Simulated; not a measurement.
## Run report: C₁₄N, single-point calculation

System: C₁₄N (defect cell, 15 atoms in the cell).
Method: DFT, PBEsol, plane waves, PAW.

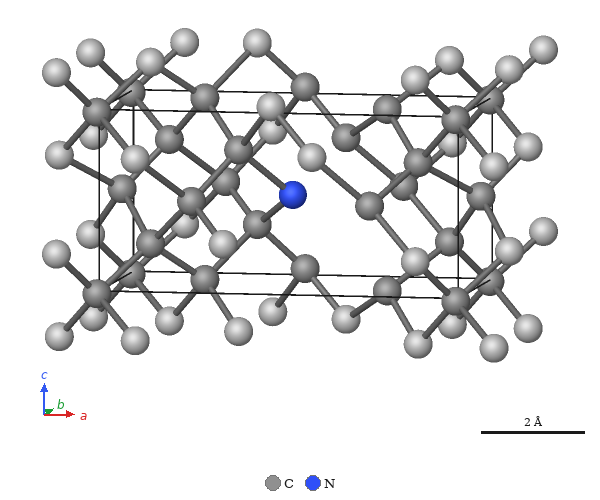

*The input geometry (ball-and-stick view of the cell of the calculation, seen slightly off an axis; neighbours outside the cell are drawn fainter).*

## Input file
```yaml
crystal:
  lattice:
    - [7.107606, 0.000000, 0.000000]
    - [0.000000, 3.553803, 0.000000]
    - [0.000000, 0.000000, 3.553803]
  atoms:
    - { symbol: C, position: [0.992709, 0.005690, 0.983781] }
    - { symbol: C, position: [0.485958, 0.919579, 0.043108], spin: 0.429 }
    - { symbol: C, position: [0.119290, 0.245410, 0.238331] }
    - { symbol: C, position: [0.249036, 0.472616, 0.022239] }
    - { symbol: C, position: [0.759845, 0.446565, 0.982593], spin: 0.429 }
    - { symbol: C, position: [0.366234, 0.775514, 0.296456], spin: 0.429 }
    - { symbol: C, position: [0.904234, 0.750124, 0.225819] }
    - { symbol: C, position: [0.255932, 0.009729, 0.502806] }
    - { symbol: C, position: [0.756962, 0.959502, 0.502764], spin: 0.429 }
    - { symbol: C, position: [0.367021, 0.222097, 0.767355], spin: 0.429 }
    - { symbol: C, position: [0.867758, 0.217525, 0.718800] }
    - { symbol: C, position: [0.012646, 0.534800, 0.505185] }
    - { symbol: C, position: [0.129245, 0.691576, 0.764531] }
    - { symbol: C, position: [0.613840, 0.774839, 0.784969], spin: 0.429 }
    - { symbol: N, position: [0.494078, 0.474201, 0.497738], spin: 0.429 }
kpoints:
  mp_grid: { grid: [2, 2, 2], shift: [0.5, 0.5, 0.5] }
hamiltonian:
  xc: pbesol
magnetization:
  spin_polarized: true
scf:
  occupations: { method: fermi_dirac, width: 0.01 }
  max_iter: 60
  mixing: { algorithm: linear }
output:
  forces: true
  eigenvalues: true
  stress: true
```

Command:
```bash
dft run in.yaml --threads 7 --pin off --max-ram 13300MiB --runs-dir r --events-out ev --progress --plain
```

## Output
```
Error: YAML parse error: error: line 31 column 24: unknown variant `linear`, expected one of auto, anderson, broyden, msr1
  --> <input>:31:24
   |
29 |   occupations: { method: fermi_dirac, width: 0.01 }
30 |   max_iter: 60
31 |   mixing: { algorithm: linear }
   |                        ^ unknown variant `linear`, expected one of auto, anderson, broyden, msr1
32 | output:
33 |   forces: true
   |
```

## Outcome

```tsv
quantity	value
outcome	refused by the program
hardware	7 threads of Arm Neoverse-V2, 14 GiB of memory available, shared host
```

## Diagnosis

Settings noted for this run: sN_C+vC+u3+t100. The program refused the input: “YAML parse error: error: line 31 column 24: unknown variant `linear`, expected one of auto, anderson, broyden, msr1 --> <input>:31:24 | 29 | occupations: { method: fermi_dirac, width: 0.01 } 30 | max_iter: 60 31 | mixing: { algorithm: linear } | ^ unknown variant `linear`, expected one of auto, anderson, broyden, msr1 …”
